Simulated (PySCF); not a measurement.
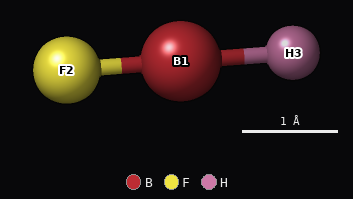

Figure 1. The input geometry of the first run (ball-and-stick view, seen at a tilt; atoms are numbered from 1 in the order of the input). Bond lengths as drawn: B–F 1.21 Å and B–H 1.19 Å.

# What a change does: NMR shielding calculation on BHF

System: BHF (Fluoroborane Ion), charge +1, SMILES [BH+]F.
Method of the first run: GIAO PBE0/pcSseg-1 NMR shielding, non-relativistic, IEF-PCM water (PySCF 2.14.0).

The geometry comes from this level: PBE0-D3(BJ)/def2-SVP. Text and figures count atoms from 1; the logs count them from 0 in places.

**Input, the first run**
```
{"job": {"kind": "nmr", "xc": "PBE0", "basis": "pcSseg-1", "solvent": "water", "pop": false}, "charge": 1, "multiplicity": 1}
B      0.056080    -0.209231    -0.181857
F      1.255082    -0.044070    -0.278462
H     -1.123366    -0.370410    -0.090185
```

The first line tells a small driver script what to run in PySCF; the rest is the geometry in Å.

Command:
```bash
OMP_NUM_THREADS=1 python <driver script> task.json out
```

Hardware: 1 CPU thread, shared host.

**Output (the first run)**
```
coarse grid: 2792 points
cycle   1  E = -124.8695316868  dE =  3.720e-01  |g| = 3.798e-01  |ddm| = 1.358e+00
cycle   2  E = -124.8500032020  dE =  1.953e-02  |g| = 5.828e-01  |ddm| = 4.985e-01
cycle   3  E = -124.9037094562  dE = -5.371e-02  |g| = 6.170e-02  |ddm| = 2.430e-01
cycle   4  E = -124.9042496960  dE = -5.402e-04  |g| = 5.956e-03  |ddm| = 3.219e-02
cycle   5  E = -124.9042554995  dE = -5.803e-06  |g| = 4.313e-04  |ddm| = 3.596e-03
final grid: 28184 points
cycle   6  E = -124.9235025863  dE = -3.082e-05  |g| = 2.628e-03  |ddm| = 1.090e-02
cycle   7  E = -124.9235016242  dE =  9.621e-07  |g| = 4.085e-03  |ddm| = 2.665e-03
cycle   8  E = -124.9235040418  dE = -2.418e-06  |g| = 1.666e-04  |ddm| = 1.480e-03
cycle   9  E = -124.9235040478  dE = -5.986e-09  |g| = 3.301e-05  |ddm| = 1.565e-04
cycle  10  E = -124.9235040480  dE = -2.470e-10  |g| = 6.537e-06  |ddm| = 3.097e-05
converged SCF energy = -124.9235040480

GIAO shielding tensors (ppm)
atom      isotropic    diamagn.    paramagn.     s11        s22        s33       span
  0 B       81.452     199.121    -117.669     18.692     18.692    206.973    188.282
  1 F      193.256     461.445    -268.189     49.430     49.437    480.902    431.472
  2 H       24.315      22.515       1.800     21.473     21.473     29.998      8.524
```

For the second run the input was changed thus:
```diff
-"solvent": "water"
-"pop": false
+"solvent": "acetone"
+"pop": true
```

Predict how the results change.

The total energy of the second run is 2.6 kcal/mol higher: the change of the electrostatic solvation energy at this fixed geometry, without cavity or dispersion terms. The HOMO goes from −16.05 to −16.27 eV. The LUMO goes from −3.41 to −3.63 eV. Of all shieldings, the largest change is that of F2, by −0.5 ppm. The number of SCF iterations is the same.

**Output (the second run)**
```
coarse grid: 2792 points
cycle   1  E = -124.8652465982  dE =  3.763e-01  |g| = 3.808e-01  |ddm| = 1.358e+00
cycle   2  E = -124.8451235395  dE =  2.012e-02  |g| = 5.866e-01  |ddm| = 5.009e-01
cycle   3  E = -124.8995959135  dE = -5.447e-02  |g| = 6.188e-02  |ddm| = 2.447e-01
cycle   4  E = -124.9001397288  dE = -5.438e-04  |g| = 5.961e-03  |ddm| = 3.226e-02
cycle   5  E = -124.9001455524  dE = -5.824e-06  |g| = 4.298e-04  |ddm| = 3.587e-03
final grid: 28184 points
cycle   6  E = -124.9193926287  dE = -3.082e-05  |g| = 2.634e-03  |ddm| = 1.090e-02
cycle   7  E = -124.9193916495  dE =  9.792e-07  |g| = 4.103e-03  |ddm| = 2.675e-03
cycle   8  E = -124.9193940908  dE = -2.441e-06  |g| = 1.673e-04  |ddm| = 1.487e-03
cycle   9  E = -124.9193940968  dE = -6.044e-09  |g| = 3.340e-05  |ddm| = 1.569e-04
cycle  10  E = -124.9193940971  dE = -2.515e-10  |g| = 6.646e-06  |ddm| = 3.122e-05
converged SCF energy = -124.9193940971

GIAO shielding tensors (ppm)
atom      isotropic    diamagn.    paramagn.     s11        s22        s33       span
  0 B       81.455     199.132    -117.677     18.694     18.694    206.978    188.284
  1 F      192.768     461.394    -268.626     48.703     48.710    480.891    432.188
  2 H       24.331      22.537       1.795     21.492     21.492     30.010      8.518
```

**The two runs side by side**

```tsv
quantity	the first run	the second run
outcome	converged	converged
total energy (hartree)	−124.923504	−124.919394
HOMO (eV)	−16.05	−16.27
LUMO (eV)	−3.41	−3.63
shielding of B1 (ppm)	81.5	81.5
shielding of F2 (ppm)	193.3	192.8
shielding of H3 (ppm)	24.3	24.3
SCF iterations	10	10
basis functions	39	39
wall time (shared host)	0.94 s	2.1 s
```

Hardware for the timed runs behind this: one thread of AMD EPYC. The machines were shared with other jobs.
